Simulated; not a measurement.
## Electronic structure of C₂H₅AlO (charge +1, doublet) in real space

The calculation's input:

```
crystal:
  periodic: [false, false, false]
  atoms:
    - {symbol: C, position_ang: [0.190036, 1.123844, -0.250851]}
    - {symbol: C, position_ang: [0.932903, 2.125006, 0.529607]}
    - {symbol: Al, position_ang: [0.686146, 0.420723, 1.564413]}
    - {symbol: O, position_ang: [0.795028, -0.618220, 2.795506]}
    - {symbol: H, position_ang: [0.703784, 0.580636, -1.056839]}
    - {symbol: H, position_ang: [-0.897968, 1.230887, -0.366720]}
    - {symbol: H, position_ang: [0.388386, 2.965085, 0.983955]}
    - {symbol: H, position_ang: [1.989829, 2.314572, 0.293745]}
    - {symbol: H, position_ang: [0.857252, -1.234865, 3.521898]}
basis:
  gaussian: {orbitals: def2-TZVPD}
total_charge: 1
hamiltonian: {xc: pbe0}
output: {forces: true, orbitals: {seedname: orbitals}}
magnetization: {spin_polarized: true, initial_magnetization: 1}
```

Command:

```sh
dft run input.yaml --threads 2 --pin off --max-ram 4350MiB --events-out events.jsonl --progress --plain --runs-dir runs
```

Geometry: PBE0-D3(BJ)/def2-SVP.

All numbers below come from isolated molecule in a Gaussian basis; Kohn-Sham density functional theory, functional PBE0.

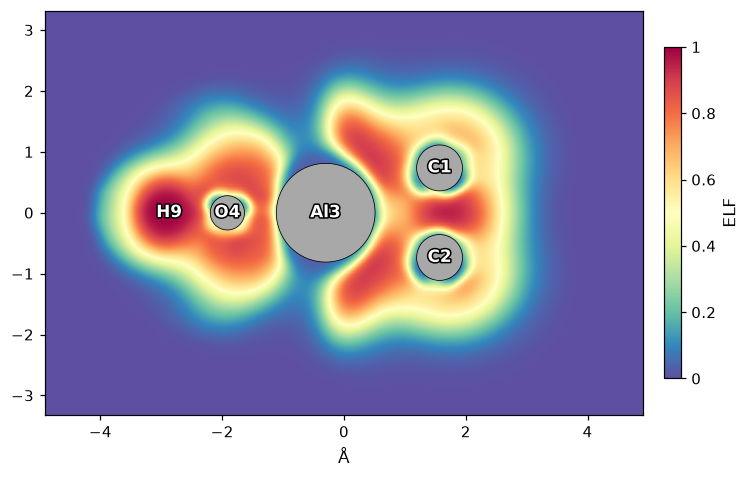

Figure 1. Electron localisation function on the plane of atoms C1, Al3 and O4. Grey discs cover the atomic cores.

Read the bonding off the picture.

Answer.
- The plane passes through C, Al, O and H nuclei.
- C–C (1.47 Å): the ELF peaks at about 0.95 between the atoms, as expected for a covalent bond.
- Al–O (1.61 Å): the ELF peaks at about 0.80 in the valence shell of O, 0.5 Å from its nucleus, and is about 0.30 at the midpoint.
- C–Al (2.01 Å): the ELF peaks at about 0.80 in the valence shell of C, 0.8 Å from its nucleus, and is about 0.65 at the midpoint.
- O–H (0.95 Å): the ELF climbs to about 1 towards the hydrogen, as it does in any bond to H (a covalent bond by its length).
- The ELF also peaks beside O4, away from the bonds: non-bonding electrons, paired or unpaired.

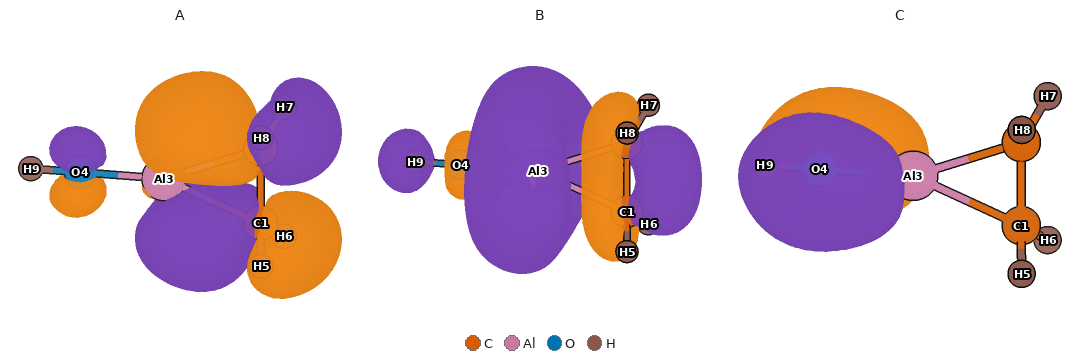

Figure 2. Three frontier orbitals at ±0.08 Å⁻³ᐟ² (orange and purple are the two phases), in no order.

Order the three orbitals by energy and name them. All are α orbitals.

Answer. C is the HOMO−1 (α) (−15.16 eV). It lies mainly on O4 (about 80 %); largely a lone pair of O4. A is the HOMO (α) (−11.89 eV). It lies mainly on C1 (about 30 %), C2 (about 30 %) and Al3 (about 25 %). B is the LUMO (α) (−7.03 eV). It lies mainly on Al3 (about 60 %), C1 (about 10 %), C2 (about 10 %) and O4 (about 10 %).

What is the gap between the highest occupied and lowest empty α orbitals?

Answer. 4.86 eV between the orbital energies.

Time and hardware: the run behind this (9 atoms in its input) took 7.2 s on 2 threads of Arm Neoverse V1. The host was shared, so the time is rough. The program was a development build.
